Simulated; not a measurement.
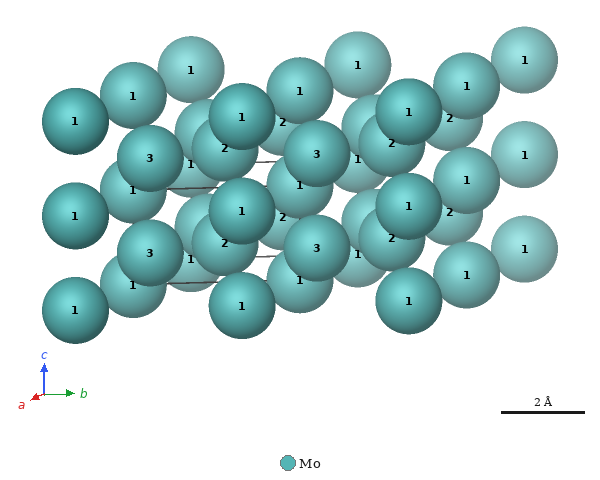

The structure (spheres-only view of the cell of the calculation, repeated 2 × 2 × 2, seen slightly off an axis; atoms are numbered from 1 in the order of the input).

# Run report: Mo, single-point calculation

System: Mo (P6/mmm, 3 atoms in the cell).
Method: DFT, PBE, plane waves, PAW, Ueff = 30 eV on Mo f.

The input:
```yaml
crystal:
  lattice:
    - [4.1041698142, 0.0, 0.0]
    - [-2.0520849071, 3.5543153205, 0.0]
    - [0.0, 0.0, 2.3228539374]
  atoms:
    - { symbol: Mo, position: [0.0, 0.0, 0.0] }
    - { symbol: Mo, position: [0.3333333333, 0.6666666667, 0.5] }
    - { symbol: Mo, position: [0.6666666667, 0.3333333333, 0.5] }
kpoints:
  mp_grid: { grid: [9, 9, 12] }
scf:
  occupations: { method: fermi_dirac, width: 0.08 }
  max_iter: 80
hamiltonian:
  xc: pbe
  pseudopotentials: { kind: paw }
  hubbard: { sites: [{ species: Mo, l: f, u_eff: 30.0 }] }
output:
  forces: true
  stress: true
  eigenvalues: true
  populations: true
```

Hardware: 1 thread of Arm Neoverse V2, 24 GiB of memory available, shared host.

Launch command:
```bash
dft run input.yaml --threads 1 --pin off --max-ram 3072MiB --backend cpu --events-out ev --progress --plain --runs-dir out
```

The program's output:
```
Error: inconsistent input (hamiltonian.hubbard.sites[].l, hamiltonian.hubbard.sites[].shell): the file of Mo doesn't list 4f, and it can't be added: PBE doesn't bind the shell 4f of the free atom, whose level lies at +1.05 eV. Type an atom or ion with it (hamiltonian.pseudopotentials.projection_atoms), take another file or name another shell
```

What the run reported:

| quantity | value |
| --- | --- |
| outcome | refused by the program |
| space group (tolerance 0.01 Å) | P6/mmm (191) |

What went wrong:

The input was spoiled on purpose: a U on a shell that isn't there (`hamiltonian.hubbard`). The program refused the input: “inconsistent input (hamiltonian.hubbard.sites[].l, hamiltonian.hubbard.sites[].shell): the file of Mo doesn't list 4f, and it can't be added: PBE doesn't bind the shell 4f of the free atom, whose level lies at +1.05 eV …”

Timing: the run behind this (3 atoms in its input) lasted 0.1 s of wall time on one thread of Arm Neoverse V2. The machine was shared with other jobs. The program was a development build.
